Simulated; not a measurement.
# W2CO2 monolayer: following an unstable mode, part 2 of 2

Which phase does W2CO2 monolayer fall into along its unstable mode, and how much energy does it gain?

DFT PBE, scalar-relativistic, plane waves, PAW; PAW set soft_1.

So far, highest frequency on the path or at a solved wavevector (cm⁻¹): step 2 (phonons on a q mesh) 788. Also lowest frequency on the path (cm⁻¹): step 2 -128.

### Step 6. Relaxing from the distorted cell

Starting from the lowest point found, all atoms and the cell are let go, so that strain and other modes of the same symmetry can join in.

Contents of input.yaml:

```yaml
crystal:
  lattice:
    - [3.1120564748, 0.0, 0.0]
    - [-1.0e-10, 5.3902399304, 0.0]
    - [0.0, 0.0, 32.6]
  atoms:
    - { symbol: C, position: [0.0, 0.0066938292, 0.3108978713] }
    - { symbol: C, position: [0.5, 0.4933061708, 0.3025990612] }
    - { symbol: W, position: [0.0, 0.3512868526, 0.340550191] }
    - { symbol: W, position: [0.5, 0.8153798141, 0.3407311713] }
    - { symbol: W, position: [0.5, 0.1487131474, 0.2729467416] }
    - { symbol: W, position: [1.0, 0.6846201859, 0.2727657613] }
    - { symbol: O, position: [0.5, 0.1701430673, 0.372880895] }
    - { symbol: O, position: [1.0, 0.663190266, 0.3779957488] }
    - { symbol: O, position: [0.0, 0.3298569327, 0.2406160376] }
    - { symbol: O, position: [0.5, 0.836809734, 0.2355011838] }
  periodic: [true, true, false]
kpoints:
  mp_grid: { grid: [12, 8, 1] }
hamiltonian:
  xc: pbe
  pseudopotentials: { kind: paw, paw: { folder: soft_1 } }
scf:
  occupations: { method: methfessel_paxton, width: 0.2 }
output:
  forces: true
  stress: true
  eigenvalues: true
  write_density: true
  write_potential: true
  elf: true
  volumetric_format: npy
relax:
  adjacent_minimum: "off"
  f_tol: 0.002
  max_steps: 120
  cell: { stress_2d_tol: 0.005 }
```

On the command line:

```
> dft run input.yaml --threads 4 --pin off --max-ram 16384MiB --backend cpu --events-out ev --progress --plain --runs-dir out
```

Numbers of over 12 decimals in the logs are rounded to 6 here.

Log:

```text
[...]
Crystal: 10 atoms, lattice volume = 546.856 Å³
Basis set: ecut = 420 eV, 10693 PW (Γ), exchange–correlation on 48×80×450 points (8 copies of the dense FFT grid, shifted against one another)
Bands: 54, of which v1, the nominal top of the filled ones, is band 44 counted from 1 (43 counted from 0)
Symmetry: 4 space group operations
[...]
k-points: 35 of 96
[...]
SCF iter   1: F=—  HF=-44324.894778 eV  |F-HF|=—  |Δ(HF+E_count)|=         —  Δρ=7.94e-2  dr2=4.22e1  ethr=3.10e-3  ⟨swp⟩=12.0  Hψ=12817  notcnv=0
[...]
SCF iter  12: F=-44314.022515 eV  HF=-44314.022515 eV  |F-HF|=1.43e-8  |Δ(HF+E_count)|=   2.13e-8  S|Δr|=    0.00e0  Δρ=2.67e-7  dr2=2.89e-10  ethr=4.14e-12  ⟨swp⟩=12.5  Hψ=17993  notcnv=0
SCF 1 converged in 12 iterations: F = -44314.022515 eV  dr2 = 2.89e-10
[...]
relax step   1: F+E_penalty+E_count = -44314.02251481 eV  Δ(F+E_penalty+E_count) = +0.000e0 eV  max|allowed force component| = 6.016e-1 eV/Å  Δτ_max = 0.0000 Å  P = -1.303 N/m  Ω = 546.856 Å³  fix = [c, alpha, beta]  reactions: c +0.000 N/m; alpha +0.000 N/m/rad  (12 SCF iters, dr2 threshold 1.00e-7 eV, accepted)
Crystal: 10 atoms, lattice volume = 533.717 Å³
Basis set: ecut = 420 eV, 10383 PW (Γ), exchange–correlation on 48×80×450 points (8 copies of the dense FFT grid, shifted against one another)
[...]
iter 1 solved again at ethr=9.15e-5 eV; its pass at ethr=3.10e-3 eV (dr2=8.05e-2 eV) is discarded
[...]
SCF iter   6: F=-44314.023427 eV  HF=-44314.023426 eV  |F-HF|=6.01e-7  |Δ(HF+E_count)|=   1.54e-6  S|Δr|=    0.00e0  Δρ=1.10e-5  dr2=5.03e-7  ethr=1.14e-9  ⟨swp⟩=27.5  Hψ=27118  notcnv=0
the search or the solves at the SCF's close seem to have found levels that the self-consistency loop had missed (the run counts 1). By its estimate they hold under 1e-12 electrons; where the run keeps them, the occupations were computed again with them
SCF 2 converged in 6 iterations: F = -44314.023427 eV  dr2 = 5.03e-7
relax step   2: F+E_penalty+E_count = -44314.02342674 eV  Δ(F+E_penalty+E_count) = -9.119e-4 eV  max|allowed force component| = 4.620e-1 eV/Å  Δτ_max = 0.0825 Å  P = +0.526 N/m  Ω = 533.717 Å³  energy of the carried Pulay correction = +6.443e-3 eV  fix = [c, alpha, beta]  (6 SCF iters, dr2 threshold 1.00e-6 eV, rejected (line search))
Crystal: 10 atoms, lattice volume = 539.162 Å³
Basis set: ecut = 420 eV, 10535 PW (Γ), exchange–correlation on 48×80×450 points (8 copies of the dense FFT grid, shifted against one another)
[...]
SCF iter  11: F=-44314.072396 eV  HF=-44314.072396 eV  |F-HF|=2.33e-10  |Δ(HF+E_count)|=  7.28e-12  S|Δr|=    0.00e0  Δρ=6.93e-9  dr2=2.04e-13  ethr=1.00e-12  ⟨swp⟩=13.3  Hψ=13663  notcnv=0
SCF 3 converged in 11 iterations: F = -44314.072396 eV  dr2 = 2.04e-13
relax step   3: F+E_penalty+E_count = -44314.07239593 eV  Δ(F+E_penalty+E_count) = -4.988e-2 eV  max|allowed force component| = 1.231e-1 eV/Å  Δτ_max = 0.0381 Å  P = -0.030 N/m  Ω = 539.162 Å³  energy of the carried Pulay correction = +3.754e-3 eV  fix = [c, alpha, beta]  reactions: c -0.000 N/m; alpha +0.000 N/m/rad  (11 SCF iters, accepted)
[... from here on, the SCF cycles and remarks between the steps are left out ...]
relax step   4: F+E_penalty+E_count = -44314.07577694 eV  Δ(F+E_penalty+E_count) = -3.381e-3 eV  max|allowed force component| = 8.684e-2 eV/Å  Δτ_max = 0.0066 Å  P = +0.041 N/m  Ω = 538.816 Å³  energy of the carried Pulay correction = +3.924e-3 eV  fix = [c, alpha, beta]  reactions: c -0.000 N/m; alpha -0.000 N/m/rad  (5 SCF iters, dr2 threshold 9.48e-7 eV, accepted)
relax step   5: F+E_penalty+E_count = -44314.07845272 eV  Δ(F+E_penalty+E_count) = -2.676e-3 eV  max|allowed force component| = 1.753e-1 eV/Å  Δτ_max = 0.0236 Å  P = -0.318 N/m  Ω = 537.502 Å³  energy of the carried Pulay correction = +4.570e-3 eV  fix = [c, alpha, beta]  reactions: c -0.000 N/m; alpha +0.000 N/m/rad  (6 SCF iters, dr2 threshold 4.71e-7 eV, accepted)
relax step   6: F+E_penalty+E_count = -44314.08308897 eV  Δ(F+E_penalty+E_count) = -4.636e-3 eV  max|allowed force component| = 7.088e-2 eV/Å  Δτ_max = 0.0103 Å  P = -0.189 N/m  Ω = 536.544 Å³  energy of the carried Pulay correction = +5.043e-3 eV  fix = [c, alpha, beta]  reactions: c +0.000 N/m; alpha +0.000 N/m/rad  (5 SCF iters, dr2 threshold 1.00e-6 eV, accepted)
relax step   7: F+E_penalty+E_count = -44314.08557296 eV  Δ(F+E_penalty+E_count) = -2.484e-3 eV  max|allowed force component| = 4.357e-2 eV/Å  Δτ_max = 0.0131 Å  P = -0.014 N/m  Ω = 534.763 Å³  energy of the carried Pulay correction = +5.924e-3 eV  fix = [c, alpha, beta]  reactions: c -0.000 N/m; alpha -0.000 N/m/rad  (6 SCF iters, dr2 threshold 3.14e-7 eV, accepted)
relax step   8: F+E_penalty+E_count = -44314.09640093 eV  Δ(F+E_penalty+E_count) = -1.083e-2 eV  max|allowed force component| = 1.080e-1 eV/Å  Δτ_max = 0.0571 Å  P = +0.040 N/m  Ω = 528.451 Å³  energy of the carried Pulay correction = +9.069e-3 eV  fix = [c, alpha, beta]  reactions: c +0.000 N/m; alpha -0.000 N/m/rad  (7 SCF iters, dr2 threshold 1.19e-7 eV, accepted)
relax step   9: F+E_penalty+E_count = -44313.93397716 eV  Δ(F+E_penalty+E_count) = +1.624e-1 eV  max|allowed force component| = 1.263e0 eV/Å  Δτ_max = 0.1979 Å  P = +2.813 N/m  Ω = 506.898 Å³  energy of the carried Pulay correction = +2.009e-2 eV  fix = [c, alpha, beta]  (7 SCF iters, dr2 threshold 7.30e-7 eV, rejected (line search))
relax step  10: F+E_penalty+E_count = -44314.10540949 eV  Δ(F+E_penalty+E_count) = -9.009e-3 eV  max|allowed force component| = 2.344e-1 eV/Å  Δτ_max = 0.0511 Å  P = -0.251 N/m  Ω = 523.004 Å³  energy of the carried Pulay correction = +1.181e-2 eV  fix = [c, alpha, beta]  reactions: c +0.000 N/m; alpha +0.000 N/m/rad  (12 SCF iters, accepted)
relax step  11: F+E_penalty+E_count = -44314.12946738 eV  Δ(F+E_penalty+E_count) = -2.406e-2 eV  max|allowed force component| = 1.964e-1 eV/Å  Δτ_max = 0.0573 Å  P = -0.026 N/m  Ω = 516.998 Å³  energy of the carried Pulay correction = +1.487e-2 eV  fix = [c, alpha, beta]  reactions: c -0.000 N/m; alpha +0.000 N/m/rad  (6 SCF iters, dr2 threshold 1.00e-6 eV, accepted)
relax step  12: F+E_penalty+E_count = -44314.18481156 eV  Δ(F+E_penalty+E_count) = -5.534e-2 eV  max|allowed force component| = 4.247e-1 eV/Å  Δτ_max = 0.1447 Å  P = +1.674 N/m  Ω = 502.641 Å³  energy of the carried Pulay correction = +2.232e-2 eV  fix = [c, alpha, beta]  reactions: c +0.000 N/m; alpha +0.000 N/m/rad  (7 SCF iters, dr2 threshold 1.00e-6 eV, accepted)
[...]
relax step  19: F+E_penalty+E_count = -44314.24706956 eV  Δ(F+E_penalty+E_count) = -6.430e-4 eV  max|allowed force component| = 6.770e-3 eV/Å  Δτ_max = 0.0059 Å  P = -0.005 N/m  Ω = 506.313 Å³  energy of the carried Pulay correction = +2.040e-2 eV  fix = [c, alpha, beta]  reactions: c -0.000 N/m; alpha -0.000 N/m/rad  (10 SCF iters, accepted)
relax step  20: F+E_penalty+E_count = -44314.24706603 eV  Δ(F+E_penalty+E_count) = +3.521e-6 eV  max|allowed force component| = 9.769e-3 eV/Å  Δτ_max = 0.0015 Å  P = -0.037 N/m  Ω = 506.340 Å³  energy of the carried Pulay correction = +2.038e-2 eV  fix = [c, alpha, beta]  reactions: c -0.000 N/m; alpha +0.000 N/m/rad  (6 SCF iters, dr2 threshold 2.86e-9 eV, accepted)
relax step  21: F+E_penalty+E_count = -44314.24708850 eV  Δ(F+E_penalty+E_count) = -2.246e-5 eV  max|allowed force component| = 1.089e-2 eV/Å  Δτ_max = 0.0015 Å  P = +0.017 N/m  Ω = 506.267 Å³  energy of the carried Pulay correction = +2.042e-2 eV  fix = [c, alpha, beta]  (5 SCF iters, dr2 threshold 5.96e-9 eV, rejected (line search))
relax step  22: F+E_penalty+E_count = -44314.24710941 eV  Δ(F+E_penalty+E_count) = -4.337e-5 eV  max|allowed force component| = 2.336e-3 eV/Å  Δτ_max = 0.0007 Å  P = +0.002 N/m  Ω = 506.297 Å³  energy of the carried Pulay correction = +2.041e-2 eV  fix = [c, alpha, beta]  reactions: c -0.000 N/m; alpha -0.000 N/m/rad  (8 SCF iters, accepted)
relax step  23: F+E_penalty+E_count = -44314.24711308 eV  Δ(F+E_penalty+E_count) = -3.675e-6 eV  max|allowed force component| = 1.143e-3 eV/Å  Δτ_max = 0.0009 Å  P = +0.006 N/m  Ω = 506.296 Å³  energy of the carried Pulay correction = +2.041e-2 eV  fix = [c, alpha, beta]  reactions: c -0.000 N/m; alpha -0.000 N/m/rad  (6 SCF iters, dr2 threshold 3.41e-10 eV, accepted)
relax step  24: F+E_penalty+E_count = -44314.24710644 eV  Δ(F+E_penalty+E_count) = +6.644e-6 eV  max|allowed force component| = 6.680e-4 eV/Å  Δτ_max = 0.0001 Å  P = +0.000 N/m  Ω = 506.309 Å³  energy of the carried Pulay correction = +2.040e-2 eV  fix = [c, alpha, beta]  reactions: c -0.000 N/m; alpha +0.000 N/m/rad  (6 SCF iters, dr2 threshold 6.02e-11 eV, accepted)
relax step  25: F+E_penalty+E_count = -44314.23437190 eV  Δ(F+E_penalty+E_count) = +1.273e-2 eV  max|allowed force component| = 1.029e-3 eV/Å  Δτ_max = 0.0000 Å  P = -0.173 N/m  Ω = 506.309 Å³  fix = [c, alpha, beta]  reactions: c +0.000 N/m; alpha +0.000 N/m/rad  stress off target by 1.81e-1 N/m on what of the cell is left free  SCF on the basis re-selected at this cell (its energy is not comparable with the rows above)  (9 SCF iters)
relax step  26: F+E_penalty+E_count = -44314.23473424 eV  Δ(F+E_penalty+E_count) = -3.623e-4 eV  max|allowed force component| = 9.618e-3 eV/Å  Δτ_max = 0.0019 Å  P = +0.047 N/m  Ω = 505.715 Å³  energy of the carried Pulay correction = +3.048e-4 eV  fix = [c, alpha, beta]  reactions: c +0.000 N/m; alpha -0.000 N/m/rad  (5 SCF iters, dr2 threshold 3.81e-8 eV, accepted)
relax step  27: F+E_penalty+E_count = -44314.23467345 eV  Δ(F+E_penalty+E_count) = +6.079e-5 eV  max|allowed force component| = 2.154e-3 eV/Å  Δτ_max = 0.0008 Å  P = +0.005 N/m  Ω = 505.865 Å³  energy of the carried Pulay correction = +2.278e-4 eV  fix = [c, alpha, beta]  reactions: c +0.000 N/m; alpha -0.000 N/m/rad  (5 SCF iters, dr2 threshold 5.78e-9 eV, accepted)
relax step  28: F+E_penalty+E_count = -44314.23466755 eV  Δ(F+E_penalty+E_count) = +5.900e-6 eV  max|allowed force component| = 5.681e-4 eV/Å  Δτ_max = 0.0001 Å  P = -0.004 N/m  Ω = 505.878 Å³  energy of the carried Pulay correction = +2.216e-4 eV  fix = [c, alpha, beta]  reactions: c +0.000 N/m; alpha +0.000 N/m/rad  (5 SCF iters, dr2 threshold 2.90e-10 eV, accepted)
relax step  29: F+E_penalty+E_count = -44314.23443541 eV  Δ(F+E_penalty+E_count) = +2.321e-4 eV  max|allowed force component| = 5.623e-4 eV/Å  Δτ_max = 0.0000 Å  P = -0.006 N/m  Ω = 505.878 Å³  fix = [c, alpha, beta]  reactions: c -0.000 N/m; alpha +0.000 N/m/rad  stress off target by 6.87e-3 N/m on what of the cell is left free  SCF on the basis re-selected at this cell (its energy is not comparable with the rows above)  (7 SCF iters)
relax step  30: F+E_penalty+E_count = -44314.23444067 eV  Δ(F+E_penalty+E_count) = -5.260e-6 eV  max|allowed force component| = 1.942e-4 eV/Å  Δτ_max = 0.0001 Å  P = +0.000 N/m  Ω = 505.868 Å³  energy of the carried Pulay correction = +5.188e-6 eV  fix = [c, alpha, beta]  reactions: c +0.000 N/m; alpha -0.000 N/m/rad  (5 SCF iters, dr2 threshold 5.50e-11 eV, accepted)
[...]
SCF iter   8: F=-44314.234438 eV  HF=-44314.234438 eV  |F-HF|=1.53e-10  |Δ(HF+E_count)|=  8.00e-11  S|Δr|=    0.00e0  Δρ=6.33e-9  dr2=1.71e-13  ethr=1.00e-12  ⟨swp⟩=12.7  Hψ=14570  notcnv=0
SCF 31 converged in 8 iterations: F = -44314.234438 eV  dr2 = 1.71e-13
relax step  31: F+E_penalty+E_count = -44314.23443812 eV  Δ(F+E_penalty+E_count) = +2.553e-6 eV  max|allowed force component| = 1.941e-4 eV/Å  Δτ_max = 0.0000 Å  P = +0.000 N/m  Ω = 505.868 Å³  fix = [c, alpha, beta]  reactions: c +0.000 N/m; alpha -0.000 N/m/rad  stress off target by 1.27e-3 N/m on what of the cell is left free  SCF on the basis re-selected at this cell (its energy is not comparable with the rows above)  (8 SCF iters)
[...]
SCF converged after 8 iterations
[...]
Free energy (F): -44314.234438 eV
[...]
Internal energy: -44314.241590 eV  (E = F + TS)
E sigma→0 (E₀):  -44314.236226 eV
Entropy (-TS):   0.007152 eV (0.715 meV/atom)
Fermi energy:    -6.619932 eV
[...]
--- Forces (eV/Å), atoms counted from 1 ---
  atom   1  C     -0.00000000     0.00010882     0.00000832
  atom   2  C      0.00000000    -0.00010882    -0.00000832
  atom   3  W      0.00000000    -0.00019353     0.00019410
  atom   4  W      0.00000000    -0.00002787    -0.00013249
  atom   5  W     -0.00000000     0.00019353    -0.00019410
  atom   6  W     -0.00000000     0.00002787     0.00013249
  atom   7  O      0.00000000    -0.00010144     0.00012763
  atom   8  O      0.00000000    -0.00009882     0.00000126
  atom   9  O     -0.00000000     0.00010144    -0.00012763
  atom  10  O     -0.00000000     0.00009882    -0.00000126
  max |Σ_I F_I| component: 9.53e-21 eV/Å
--- 2D stress c σ (N/m, compression-positive) ---
       -0.001106      -0.000000      -0.000000
       -0.000000       0.001267       0.000000
       -0.000000       0.000000       0.000000
  P = ½ c Tr σ = 0.0001 N/m
--- Band table (eV; the first three rows and the last of 35) ---
  k-point 0: bands = [... 40 lower, -8.2408, -7.5914, -7.3222, -6.5905, -6.4086, -5.9802, -5.0627, -4.9850, ... 6 higher]
  k-point 1: bands = [... 40 lower, -8.3105, -7.5252, -7.3276, -6.5873, -6.3604, -6.0560, -5.5118, -4.8339, ... 6 higher]
  k-point 2: bands = [... 40 lower, -8.3865, -7.4672, -7.3632, -6.6377, -6.3068, -6.2400, -5.9247, -4.7567, ... 6 higher]
  k-point 34: bands = [... 40 lower, -8.4043, -8.4043, -6.9647, -6.9647, -4.4737, -4.4737, -4.0437, -4.0437, ... 6 higher]
--- Relaxed structure (28 steps of the walk, 22 accepted, 3 SCFs on fresh bases) ---
  F+E_penalty+E_count = -44314.23443812 eV   max|allowed force component| = 1.941e-4 eV/Å   (the final SCF, on the basis selected at the relaxed cell)
  cell:  # Å, volume = 505.8675 Å³
    - [3.007933, 2.790166014646601e-11, 0]
    - [-4.785341666968214e-11, 5.158828, 0]
    - [0, 0, 32.6]
  atoms:
    - { symbol: C, position: [0, 0.00560462, 0.310907] }
    - { symbol: C, position: [0.5, 0.494395, 0.302589] }
    - { symbol: W, position: [0, 0.389954, 0.344850] }
    - { symbol: W, position: [0.500000, 0.814115, 0.348364] }
    - { symbol: W, position: [0.5, 0.110046, 0.268647] }
    - { symbol: W, position: [1.000000, 0.685885, 0.265132] }
    - { symbol: O, position: [0.5, 0.186182, 0.375813] }
    - { symbol: O, position: [1.0, 0.705110, 0.387985] }
    - { symbol: O, position: [0, 0.313818, 0.237684] }
    - { symbol: O, position: [0.5, 0.794890, 0.225512] }
```

Run time: 15 min. Hardware: 4 threads of Arm Neoverse V1, shared host; peak memory 1.5 GiB; 58 min of CPU time.

The steps of the relaxation (22 of 31):

```csv
step,energy less that of the first step (eV),largest force component (eV/Å),volume (Å³)
1,0.0000,0.6016,546.86
2,-0.0009,0.4620,533.72
4,-0.0533,0.0868,538.82
5,-0.0559,0.1753,537.50
7,-0.0631,0.0436,534.76
8,-0.0739,0.1080,528.45
10,-0.0829,0.2344,523.00
11,-0.1070,0.1964,517.00
12,-0.1623,0.4247,502.64
14,-0.2191,0.1623,505.42
15,-0.1981,0.4369,504.92
17,-0.2239,0.0608,505.83
18,-0.2225,0.1215,506.41
20,-0.2246,0.0098,506.34
21,-0.2246,0.0109,506.27
22,-0.2246,0.0023,506.30
24,-0.2246,0.0007,506.31
25*,-0.2119,0.0010,506.31
27,-0.2122,0.0022,505.87
28,-0.2122,0.0006,505.88
30,-0.2119,0.0002,505.87
31*,-0.2119,0.0002,505.87
```

Relaxation steps marked * repeat the geometry before them on a plane-wave basis chosen anew for their cell, so energy and pressure can jump there. Other such steps can lie between the rows shown. Relaxation steps 2, 9, 13, 15, 18, 21 were tried and not accepted.

The run keeps the 4 symmetry operations that it works with, so distortions that break them were not tested.

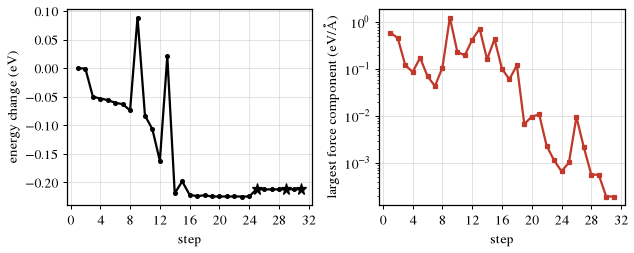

Energy and largest force along the relaxation. Stars mark steps on a basis chosen anew.

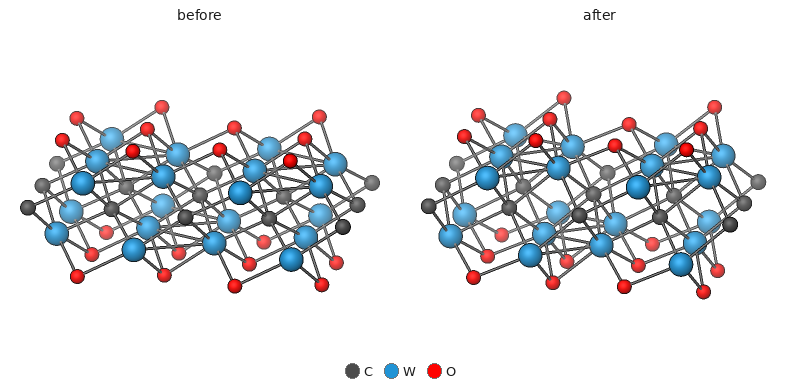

Before and after, at one scale.

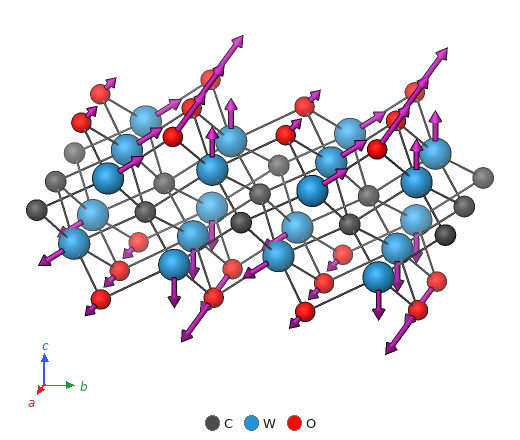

Displacements in the relaxation, exaggerated, measured against the changing cell; the longest in the cell stands for 0.39 Å. 2×2×1 cells are drawn. Some periodic images of atoms are drawn too.

```csv
cell as run,before,after,change
a (Å),3.112,3.008,-3.3 %
b (Å),5.390,5.159,-4.3 %
```

The atoms that moved most (Å, along periodic axes as changes of fractional coordinates times the final cell, across vacuum about the mean position):

```csv
atom,dx,dy,dz,length
O10,0.000,-0.216,-0.326,0.391
O8,0.000,0.216,0.326,0.391
W4,0.000,-0.007,0.249,0.249
W6,0.000,0.007,-0.249,0.249
W5,0.000,-0.199,-0.140,0.244
W3,0.000,0.199,0.140,0.244
O7,0.000,0.083,0.096,0.126
O9,0.000,-0.083,-0.096,0.126
```

Final coordinates:

```xyz
10
Lattice="3.0079 0.0000 0.0000 0.0000 5.1588 0.0000 0.0000 0.0000 32.6000" Properties=species:S:1:pos:R:3
C     0.0000    0.0289   10.1356
C     1.5040    2.5505    9.8644
W     0.0000    2.0117   11.2421
W     1.5040    4.1999   11.3567
W     1.5040    0.5677    8.7579
W     3.0079    3.5384    8.6433
O     1.5040    0.9605   12.2515
O     3.0079    3.6375   12.6483
O     0.0000    1.6189    7.7485
O     1.5040    4.1007    7.3517
```

This step gave:

```yaml
area_per_atom: 1.552 Å²
```

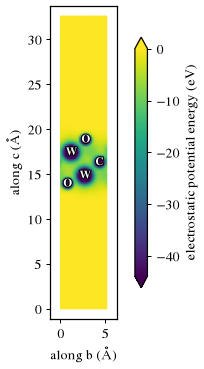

Electrostatic potential energy in the bc plane at fractional x = 0.000, with atoms of C and W and O within 0.2 Å of it. With pseudopotentials it is smooth inside the atoms' cores, unlike the true potential. The map starts off the cell's origin, so that atoms lie inside it.

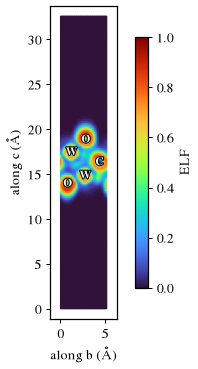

ELF in the bc plane at fractional x = 0.000, with atoms of C and W and O within 0.2 Å of it. It is the smooth field of the valence electrons, not physical close to the nuclei. The map starts off the cell's origin, so that atoms lie inside it.

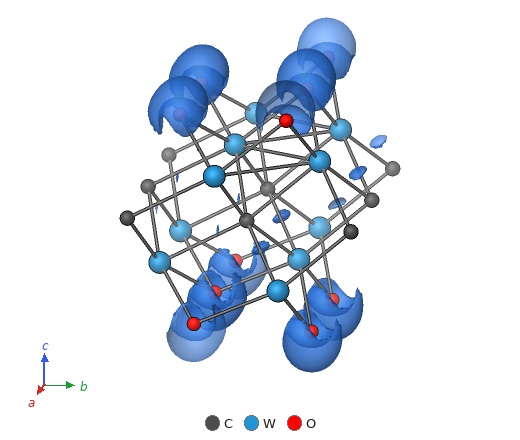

Surface of ELF = 0.8. 2×1×1 cells are drawn.

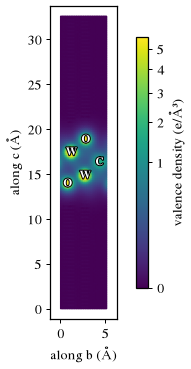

Valence density in the bc plane at fractional x = 0.000, with atoms of C and W and O within 0.2 Å of it. It is the smooth field of the valence electrons, not physical close to the nuclei. The map starts off the cell's origin, so that atoms lie inside it. The colour scale is stretched toward low values.

The distorted start has space group P2_1/m; the relaxation ends in P2_1/m.

### Step 7. What came out

```json
{
  "unstable mode of the parent": "q = (0, -0.5, 0), 89i cm⁻¹",
  "depth at the lowest point sampled": "3.65 meV/atom",
  "largest atomic shift at that point": "0.14 Å",
  "space group reached (within 0.01 Å)": "P2_1/m",
  "energy gained over the parent (first relaxation, on the mesh of the frozen mode)": "24.8 meV/atom",
  "area per atom, phase reached": "1.55 Å²"
}
```

Along this mode the structure falls into P2_1/m, 24.8 meV/atom below the parent. At the parent's cell the well is 3.646 meV/atom deep on the steps tried, with its lowest point at a shift of 0.14 Å. Relaxing atoms and cell changes the gain by +21.16 meV/atom against the lowest step (energies at zero smearing). Most of the total comes from this relaxation. The modes of the phase reached were not computed on this path. Of the 2 patterns followed to their end from this parent, this one reaches the lowest energy. Each path keeps the symmetry of its pattern, so a lower phase may lie along a pattern not tried. With no gap, or one that is small against the smearing, the frequencies hang on the k mesh and the smearing, most of all near Kohn anomalies. In a sheet or slab the interpolated bending branch near Γ is rough, since the rotational sum rule isn't imposed. Spin-orbit coupling is left out, which can matter for the heavy elements here. The starting cell was built on a prototype and not taken from a measurement.

[Logs are printed without paths, hosts, clocks, repeated set-up lines and the standing remarks that a program may print on its own settings, such as how far it seeks lower states.]

[Hosts, paths, dates, database ids (printed as entryN), source tags and the programs' standing remarks are cut or masked in the printed files.]
